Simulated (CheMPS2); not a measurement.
# DMRG/ANO-RCC-MB run of CH5BN (SMILES B[N]C)

What is the vertical ionisation energy of CH5BN at DMRG/ANO-RCC-MB? 

The results are computed with CheMPS2 1.8.12.

3 further runs of the same task are left out: 1 that didn't finish, 2 set aside as unsound or not needed.

## (1) The structure to begin with

CH5BN: 8 atoms, total charge 0, spin state doublet. As SMILES, `B[N]C`. The coordinates come from a PBE0-D4/def2-TZVP relaxation.

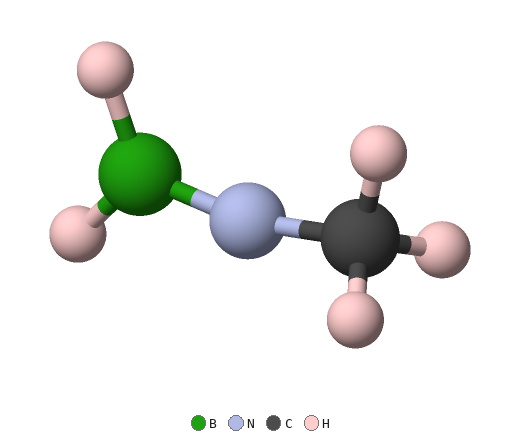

The structure, seen from a chosen angle (boron green, nitrogen light blue, carbon dark grey, hydrogen pink).

## (2) The energy at DMRG/ANO-RCC-MB

Input file integrals.py:

```python
from pyscf import ao2mo, cc, dft, gto, mcscf, mp, scf
from pyscf.tools import fcidump

geom = """
B     -0.70656860     2.07132881    -1.82358571
N      0.11054898     0.52080852    -0.01644062
C      0.64175099    -1.57962207     1.46793925
H     -1.90446599     1.19487383    -3.56288964
H     -0.27023084     4.30177255    -1.74157160
H     -0.18216960    -1.42674322     3.36106689
H      2.67623014    -1.92411914     1.63518002
H     -0.19086234    -3.26658058     0.57523263
"""
mol = gto.M(
    atom=geom,
    basis="ano-rcc-mb",
    unit="bohr",
    spin=1,
    verbose=3,
    max_memory=2000,
)
print("nao                            = %d" % (mol.nao))
mf = scf.ROHF(mol)
mf.conv_tol = 1e-10
mf.max_cycle = 200
mf.kernel()
if not mf.converged:
    mf = mf.newton().run(mf.mo_coeff, mf.mo_occ)
print(f"SCF energy                     = {mf.e_tot:.10f}")
ref = scf.UHF(mol).run(mf.make_rdm1(), conv_tol=1e-10)
pt = mp.MP2(ref, frozen=3).run()
mycc = cc.CCSD(ref, frozen=3)
mycc.max_cycle = 150
mycc.kernel()
print(f"E(MP2)                         = {pt.e_tot:.10f}")
if mycc.converged:
    print("CCSD total energy              = %.10f" % (mycc.e_tot))
    print("E(CCSD(T))                     = %.10f" % (mycc.e_tot + mycc.ccsd_t()))
ks = dft.UKS(mol, xc="tpss").set(conv_tol=1e-9, verbose=3).run(mf.make_rdm1())
if ks.converged:
    print(f"E(TPSS)                        = {ks.e_tot:.8f}")
ks = dft.UKS(mol, xc="pbe").set(conv_tol=1e-9, verbose=3).run(mf.make_rdm1())
if ks.converged:
    print("E(PBE)                         = %.8f" % (ks.e_tot))
ks = dft.UKS(mol, xc="camb3lyp").set(conv_tol=1e-9, verbose=3).run(mf.make_rdm1())
if ks.converged:
    print(f"E(CAM-B3LYP)                   = {ks.e_tot:.8f}")
occ_no, mo = mcscf.addons.make_natural_orbitals(cc.CCSD(mf.to_uhf(), frozen=3).run())
mf.mo_coeff = mo
cas = mcscf.CASCI(mf, 17, 17)
h1, ecore = cas.get_h1eff()
fcidump.from_integrals("FCIDUMP", h1, cas.get_h2eff(), 17, 17, nuc=ecore, ms=1)
```

Input file dmrg.input:

```
FCIDUMP = FCIDUMP
GROUP = 0
MULTIPLICITY = 2
NELECTRONS = 17
IRREP = 0
EXCITATION = 0
SWEEP_STATES = 37, 75, 150, 150
SWEEP_ENERGY_CONV = 1e-04, 1e-04, 1e-04, 1e-06
SWEEP_MAX_SWEEPS = 3, 2, 2, 6
SWEEP_NOISE_PREFAC = 0.05, 0.05, 0.005, 0.0
SWEEP_DVDSON_RTOL = 3e-05, 3e-05, 3e-05, 3e-06
NOCC = 0
NACT = 17
NVIR = 0
MOLCAS_FIEDLER = TRUE
PRINT_CORR = TRUE
TMP_FOLDER = .
```

Started as:

```console
$ python integrals.py && chemps2 --file=dmrg.input
```

The log of the run:

```text
$ python integrals.py
nao                            = 20
converged SCF energy = -119.714575381124
SCF energy                     = -119.7145753811
converged SCF energy = -119.720117069594  <S^2> = 0.80113837  2S+1 = 2.0505008
E(UMP2) = -119.848466023617  E_corr = -0.128348954022903
E(SCS-UMP2) = -119.856370700096  E_corr = -0.136253630501861
E(UCCSD) = -119.8911706478736  E_corr = -0.1710535782798908
E(MP2)                         = -119.8484660236
CCSD total energy              = -119.8911706479
UCCSD(T) correction = -0.00279181007520266
E(CCSD(T))                     = -119.8939624579
converged SCF energy = -120.559035187478  <S^2> = 0.75782896  2S+1 = 2.0078137
E(TPSS)                        = -120.55903519
converged SCF energy = -120.365918068038  <S^2> = 0.75634725  2S+1 = 2.0063372
E(PBE)                         = -120.36591807
converged SCF energy = -120.46181069297  <S^2> = 0.76031444  2S+1 = 2.010288
E(CAM-B3LYP)                   = -120.46181069
E(UCCSD) = -119.8911601248396  E_corr = -0.1765847437154716

$ chemps2 --file=dmrg.input

Running chemps2 version 1.8.12 () with the following options:

   FCIDUMP            = FCIDUMP
   GROUP              = c1
   MULTIPLICITY       = 2
   NELECTRONS         = 17
   IRREP              = A
   EXCITATION         = 0
   SWEEP_STATES       = [ 37 ; 75 ; 150 ; 150 ]
   SWEEP_ENERGY_CONV  = [ 0.0001 ; 0.0001 ; 0.0001 ; 1e-06 ]
   SWEEP_MAX_SWEEPS   = [ 3 ; 2 ; 2 ; 6 ]
   SWEEP_NOISE_PREFAC = [ 0.05 ; 0.05 ; 0.005 ; 0 ]
   SWEEP_DVDSON_RTOL  = [ 3e-05 ; 3e-05 ; 3e-05 ; 3e-06 ]
   NOCC               = [ 0 ]
   NACT               = [ 17 ]
   NVIR               = [ 0 ]
   MOLCAS_2RDM        =
   MOLCAS_3RDM        =
   MOLCAS_F4RDM       =
   MOLCAS_FOCK        =
   MOLCAS_FIEDLER     = TRUE
   MOLCAS_MPS         = FALSE
   MOLCAS_STATE_AVG   = FALSE
   PRINT_CORR         = TRUE
   TMP_FOLDER         = .

CheMPS2::Hamiltonian : Reading FCIDUMP file FCIDUMP
CheMPS2::Hamiltonian : Finished reading FCIDUMP file FCIDUMP
   EdmistonRuedenberg::FiedlerGlobal : Cost function at start = 356.842234882039
   EdmistonRuedenberg::FiedlerGlobal : Cost function at end   = 165.721731620257
   EdmistonRuedenberg::FiedlerGlobal : Reordering = [ 12, 14, 11, 2, 4, 0, 1, 5, 10, 3, 7, 8, 16, 9, 13, 6, 15 ].

   CheMPS2: a spin-adapted implementation of DMRG for ab initio quantum chemistry

   Stats: nIt(DAVIDSON) = 23
Energy at sites (15, 16) is -113.163927808189
   Stats: nIt(DAVIDSON) = 11
Energy at sites (14, 15) is -113.782452441847
   Stats: nIt(DAVIDSON) = 18
Energy at sites (13, 14) is -113.911925266115
   Stats: nIt(DAVIDSON) = 22
Energy at sites (12, 13) is -114.583185050937
   Stats: nIt(DAVIDSON) = 19
Energy at sites (11, 12) is -114.781969441003
   Stats: nIt(DAVIDSON) = 23
Energy at sites (10, 11) is -115.070622753833
   Stats: nIt(DAVIDSON) = 21
Energy at sites (9, 10) is -115.51311017141
   Stats: nIt(DAVIDSON) = 20
Energy at sites (8, 9) is -116.295280204373
   Stats: nIt(DAVIDSON) = 21
Energy at sites (7, 8) is -116.772923227417
   Stats: nIt(DAVIDSON) = 29
Energy at sites (6, 7) is -117.165301196988
   Stats: nIt(DAVIDSON) = 22
Energy at sites (5, 6) is -118.19204181747
   Stats: nIt(DAVIDSON) = 18
Energy at sites (4, 5) is -118.780808272095
   Stats: nIt(DAVIDSON) = 21
Energy at sites (3, 4) is -119.329040920085
   Stats: nIt(DAVIDSON) = 5
Energy at sites (2, 3) is -119.32900840749
   Stats: nIt(DAVIDSON) = 1
Energy at sites (1, 2) is -119.32900840749
******************************************************************
***  Information on left sweep 0 of instruction 0:
***     Elapsed wall time        = 21.369443 seconds
***     Minimum energy           = -119.329040920085
***     Maximum discarded weight = 0
******************************************************************
   Stats: nIt(DAVIDSON) = 1
Energy at sites (0, 1) is -119.32900840749
   Stats: nIt(DAVIDSON) = 1
Energy at sites (1, 2) is -119.32900840749
   Stats: nIt(DAVIDSON) = 1
Energy at sites (2, 3) is -119.32900840749
   Stats: nIt(DAVIDSON) = 8
Energy at sites (3, 4) is -119.329040920192
   Stats: nIt(DAVIDSON) = 12
Energy at sites (4, 5) is -119.348454721628
   Stats: nIt(DAVIDSON) = 13
Energy at sites (5, 6) is -119.377297660547
   Stats: nIt(DAVIDSON) = 13
Energy at sites (6, 7) is -119.416944191205
   Stats: nIt(DAVIDSON) = 14
Energy at sites (7, 8) is -119.445382267553
   Stats: nIt(DAVIDSON) = 11
Energy at sites (8, 9) is -119.768078539616
   Stats: nIt(DAVIDSON) = 8
Energy at sites (9, 10) is -119.777948296725
   Stats: nIt(DAVIDSON) = 9
Energy at sites (10, 11) is -119.791985891087
   Stats: nIt(DAVIDSON) = 12
Energy at sites (11, 12) is -119.80362020286
   Stats: nIt(DAVIDSON) = 10
Energy at sites (12, 13) is -119.845846405861
   Stats: nIt(DAVIDSON) = 8
Energy at sites (13, 14) is -119.846136871834
[... 6 lines left out ...]
***     Maximum discarded weight = 8.57240102451564e-05
[... 7 lines left out ...]
***     Maximum discarded weight = 0.000473586695378783
[... 6 lines left out ...]
***     Maximum discarded weight = 0.000524576144334258
[... 7 lines left out ...]
***     Maximum discarded weight = 0.000551837880052938
[... 6 lines left out ...]
***     Maximum discarded weight = 0.000509296880381266
[... 13 lines left out ...]
***     Minimum energy           = -119.884435938124
[... 6 lines left out ...]
***     Minimum energy           = -119.885435396872
[... 7 lines left out ...]
***     Minimum energy           = -119.887772520611
[... 6 lines left out ...]
***     Minimum energy           = -119.888925467946
[... 8 lines left out ...]
***     Maximum discarded weight during the last sweep     = 0.000115800817618715
[... 6 lines left out ...]
***     Maximum discarded weight = 6.63006410610702e-06
[... 6 lines left out ...]
***     Maximum discarded weight = 4.24574533004918e-05
[... 7 lines left out ...]
***     Maximum discarded weight = 4.56872195553023e-05
[... 6 lines left out ...]
***     Maximum discarded weight = 4.75301245314012e-05
[... 13 lines left out ...]
***     Minimum energy           = -119.893120272304
[... 6 lines left out ...]
***     Minimum energy           = -119.893197740342
[... 7 lines left out ...]
***     Minimum energy           = -119.893198306921
[... 6 lines left out ...]
***     Minimum energy           = -119.893223347891
[... 7 lines left out ...]
***     Minimum energy           = -119.893223501841
[... 6 lines left out ...]
***     Minimum energy           = -119.893249232874
[... 7 lines left out ...]
***     Minimum energy           = -119.893249286091
[... 6 lines left out ...]
***     Minimum energy           = -119.893252491622
[... 7 lines left out ...]
***     Minimum energy           = -119.893252488233
[... 6 lines left out ...]
***     Minimum energy           = -119.893250526734
[... 7 lines left out ...]
***     Minimum energy           = -119.893250523141
[... 6 lines left out ...]
***     Minimum energy           = -119.893250689251
[... 8 lines left out ...]
***     Maximum discarded weight during the last sweep     = 4.86789808450294e-05
[... 18 lines left out ...]
Spin correlation function = 4 * ( < S_i^z S_j^z > - < S_i^z > * < S_j^z > )
Hamiltonian index order is used!

   Columns 1 to 8

    0.011736   -0.001233   -0.001567   -0.000714   -0.001545   -0.001563   -0.000381   -0.001862
   -0.001233    0.014183   -0.001482   -0.001649   -0.001372   -0.001360   -0.001388   -0.002417
   -0.001567   -0.001482    0.011663   -0.000728   -0.003165   -0.001091   -0.000080   -0.001292
[... 13 lines of this table left out ...]
   -0.000089   -0.000943    0.000019   -0.000717   -0.000123   -0.003984   -0.000864    0.001249

   Columns 9 to 16

   -0.000897    0.000340   -0.000671    0.000367    0.000401   -0.000015   -0.001194    0.000094
   -0.000891    0.000599   -0.000747    0.000309    0.000381   -0.000336   -0.001108    0.000296
    0.000041   -0.000950    0.000328    0.000301   -0.002453    0.000021    0.000787    0.000004
[... 13 lines of this table left out ...]
   -0.000691   -0.002066   -0.001101   -0.000146   -0.000059   -0.002125   -0.000113   -0.000695

   Columns 17 to 17

   -0.000089
   -0.000943
    0.000019
   -0.000717
   -0.000123
   -0.003984
   -0.000864
    0.001249
   -0.000691
   -0.002066
   -0.001101
   -0.000146
   -0.000059
   -0.002125
   -0.000113
   -0.000695
    0.013211

--------------------------------------------------------
Spin-flip correlation function = < S_i^+ S_j^- > + < S_i^- S_j^+ >
Hamiltonian index order is used!

   Columns 1 to 8

    0.011736   -0.001233   -0.001567   -0.000714   -0.001545   -0.001563   -0.000381   -0.001862
   -0.001233    0.014183   -0.001482   -0.001649   -0.001372   -0.001360   -0.001388   -0.002417
   -0.001567   -0.001482    0.011663   -0.000728   -0.003165   -0.001091   -0.000080   -0.001292
[... 13 lines of this table left out ...]
   -0.000089   -0.000943    0.000019   -0.000717   -0.000123   -0.003984   -0.000864    0.001249

   Columns 9 to 16

   -0.000897    0.000340   -0.000671    0.000367    0.000401   -0.000015   -0.001194    0.000094
   -0.000891    0.000599   -0.000747    0.000309    0.000381   -0.000336   -0.001108    0.000296
    0.000041   -0.000950    0.000328    0.000301   -0.002453    0.000021    0.000787    0.000004
[... 13 lines of this table left out ...]
   -0.000691   -0.002066   -0.001101   -0.000146   -0.000059   -0.002125   -0.000113   -0.000695

   Columns 17 to 17

   -0.000089
   -0.000943
    0.000019
   -0.000717
   -0.000123
   -0.003984
   -0.000864
    0.001249
   -0.000691
   -0.002066
   -0.001101
   -0.000146
   -0.000059
   -0.002125
   -0.000113
   -0.000695
    0.013211

--------------------------------------------------------
Density correlation function = < n_i n_j > - < n_i > * < n_j >
Hamiltonian index order is used!

   Columns 1 to 8

    0.014789    0.001279    0.001741    0.000706    0.001722    0.001895    0.000537    0.002107
    0.001279    0.018555    0.001706    0.001784    0.001602    0.001690    0.001708    0.002984
    0.001741    0.001706    0.033931    0.000935    0.003298    0.001700    0.000216    0.001679
[... 13 lines of this table left out ...]
   -0.001853   -0.003868   -0.000227   -0.006188   -0.000697   -0.010445   -0.003448   -0.005613

   Columns 9 to 16

   -0.000189   -0.002429   -0.007138   -0.002621   -0.002447   -0.001386   -0.005928   -0.000786
   -0.000378   -0.004361   -0.004606   -0.002253   -0.002409   -0.005317   -0.005701   -0.002417
   -0.000275   -0.001872   -0.001830   -0.004421   -0.027000   -0.000193   -0.009276   -0.000112
[... 13 lines of this table left out ...]
    0.000871    0.005295    0.001797    0.000228    0.000096    0.002095    0.000108    0.000999

   Columns 17 to 17

   -0.001853
   -0.003868
   -0.000227
   -0.006188
   -0.000697
   -0.010445
   -0.003448
   -0.005613
    0.000871
    0.005295
    0.001797
    0.000228
    0.000096
    0.002095
    0.000108
    0.000999
    0.020850

--------------------------------------------------------
Singlet diradical correlation function = < d_i,up d_j,down > + < d_i,down d_j,up > - < d_i,up > * < d_j,down > - < d_i,down > * < d_j,up >
Hamiltonian index order is used!

   Columns 1 to 8

   -0.000069    0.001245    0.001629    0.000705    0.001609    0.001700    0.000454    0.001924
    0.001245   -0.000101    0.001567    0.001703    0.001464    0.001505    0.001530    0.002590
    0.001629    0.001567   -0.000068    0.000817    0.003179    0.001363    0.000141    0.001468
[... 13 lines of this table left out ...]
    0.000683    0.001695    0.000088    0.002114    0.000306    0.005031    0.001528    0.001612

   Columns 9 to 16

    0.000174    0.000786    0.002775    0.000723    0.000699    0.000502    0.002133    0.000252
    0.000018    0.001056    0.002120    0.000652    0.000710    0.001921    0.002034    0.000668
   -0.000287    0.001063    0.000549    0.001230    0.005824    0.000073    0.002065    0.000043
[... 13 lines of this table left out ...]
   -0.000736    0.003308    0.001425    0.000191    0.000081    0.002109    0.000116    0.000844

   Columns 17 to 17

    0.000683
    0.001695
    0.000088
    0.002114
    0.000306
    0.005031
    0.001528
    0.001612
   -0.000736
    0.003308
    0.001425
    0.000191
    0.000081
    0.002109
    0.000116
    0.000844
   -0.000087

--------------------------------------------------------
Two-orbital mutual information = 0.5 * ( s1(i) + s1(j) - s2(i,j) ) * ( 1 - delta(i,j) )
Hamiltonian index order is used!

   Columns 1 to 8

    0           0.002105    0.002816    0.001262    0.002874    0.002847    0.000345    0.002442
    0.002105    0           0.002441    0.003131    0.002235    0.002181    0.002032    0.003611
    0.002816    0.002441    0           0.000847    0.006488    0.001811    0.000046    0.003074
[... 13 lines of this table left out ...]
    0.001443    0.004203    0.000051    0.006644    0.000272    0.014740    0.003022    0.005258

   Columns 9 to 16

    0.000298    0.001594    0.008979    0.002499    0.002489    0.000849    0.006981    0.000415
    0.000468    0.003214    0.004864    0.001861    0.002213    0.005701    0.006147    0.002040
    0.000231    0.001081    0.001346    0.004775    0.047041    0.000038    0.012840    0.000013
[... 13 lines of this table left out ...]
    0.001914    0.005598    0.002137    0.000122    0.000031    0.004545    0.000169    0.001257

   Columns 17 to 17

    0.001443
    0.004203
    0.000051
    0.006644
    0.000272
    0.014740
    0.003022
    0.005258
    0.001914
    0.005598
    0.002137
    0.000122
    0.000031
    0.004545
    0.000169
    0.001257
    0

--------------------------------------------------------
```

Run time: 2.7 min. Hardware: 1 thread of Intel Xeon 6975P-C (Granite Rapids), shared host; peak memory 0.21 GiB.

(Part 1 of 2 ends here.)
